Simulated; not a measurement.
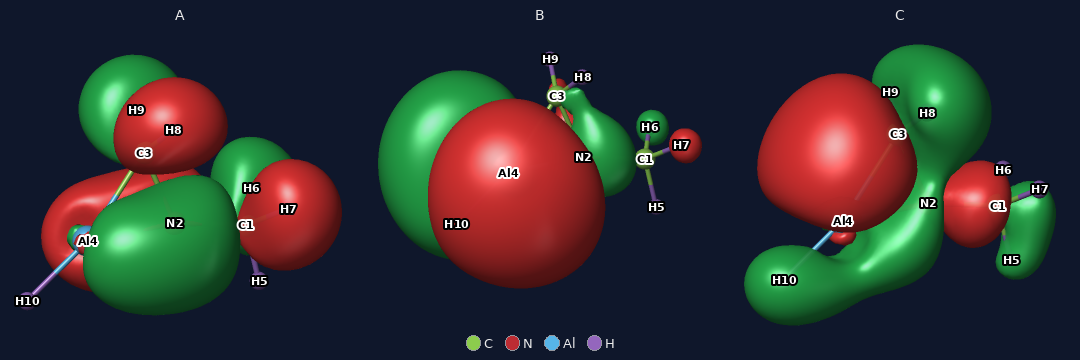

Figure 1: C2H6AlN. Three frontier orbitals at ±0.06 Å⁻³ᐟ² (green and red are the two phases), in no order.

Geometry: PBE0-D4/def2-TZVP.

These are results of RKS PBE0-D4/def2-TZVPP, not measurements.

The calculation's input:

```
crystal:
  periodic: [false, false, false]
  atoms:
    - {symbol: C, position_ang: [-1.301474, 0.407431, -0.334307]}
    - {symbol: N, position_ang: [0.071132, 0.032142, -0.311605]}
    - {symbol: C, position_ang: [0.728840, -0.370378, 0.976908]}
    - {symbol: Al, position_ang: [1.713053, -0.349723, -0.666837]}
    - {symbol: H, position_ang: [-1.608513, 0.667323, -1.350815]}
    - {symbol: H, position_ang: [-1.951151, -0.407195, 0.017447]}
    - {symbol: H, position_ang: [-1.495510, 1.276976, 0.310417]}
    - {symbol: H, position_ang: [0.790638, 0.427290, 1.725316]}
    - {symbol: H, position_ang: [0.327682, -1.285253, 1.426661]}
    - {symbol: H, position_ang: [2.808303, -0.449713, -1.790186]}
basis:
  gaussian: {orbitals: def2-TZVPP}
hamiltonian: {xc: pbe0, dispersion: d4}
output: {orbitals: {seedname: orbitals}}
```

Run with:

```sh
dft run in.yaml --threads 2 --pin off --events-out ev --progress --plain --max-ram 4352MiB
```

> Which picture is the HOMO−1, the HOMO and the LUMO?

C is the HOMO−1 (−6.83 eV). It lies mainly on C3 (about 45 %), Al4 (about 25 %) and N2 (about 10 %). A is the HOMO (−6.04 eV). It lies mainly on N2 (about 50 %), Al4 (about 15 %), C3 (about 10 %) and C1 (about 10 %). B is the LUMO (−0.76 eV). By Hirshfeld shares it lies mainly on Al4 (about 75 %), H10 (about 10 %) and N2 (about 10 %).

> What is the HOMO–LUMO gap?

5.28 eV between the orbital energies.

Time and hardware: the PBE0-D4/def2-TZVPP single point behind this (10 atoms in its input) took 2.9 s of wall time on 2 threads of Arm Neoverse V2. The host was shared, and the program was a development build.
